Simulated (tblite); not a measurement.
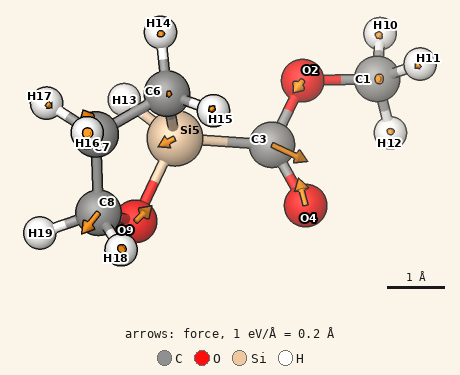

Starting geometry of C₅H₁₀O₃Si with the computed forces as orange arrows. Style: ball-and-stick. Shown from a free direction.

The calculation used GFN2-xTB geometry optimisation, gas phase in tblite 0.8.0. 

Question: What follows when this structure is relaxed?

Answer: It isn't relaxed: the largest force vector, on C3, is 3.75 eV/Å. The final displacements have little in common with the starting forces (cosine between the two patterns 0.16). The largest move after the best rigid fit is that of O4, 1.05 Å. Largest moves by element: O 1.05 Å, H 0.51 Å, C 0.37 Å, Si 0.34 Å. Among the contacts that change: C3–Si5 1.832 → 1.913 Å, Si5–O9 1.691 → 1.632 Å, C7–C8 1.472 → 1.529 Å, O2–C3 1.390 → 1.337 Å. Among the angles between lasting bonds that change: O4–C3–Si5 118.7° → 126.8°, C6–Si5–H13 108.8° → 116.2°, O2–C3–Si5 117.0° → 110.0°. Among other motions, torsion angles change about C3–Si5 by about 45°, C1–O2 by about 35°. Over 95 geometry steps the energy falls by 16.4 kcal/mol.

Run time: the GFN2-xTB geometry optimisation behind this (19 atoms in its input) needed 0.76 s of wall time on one thread of Arm Neoverse V1, with a peak memory of 0.18 GiB. The host was shared with other jobs.
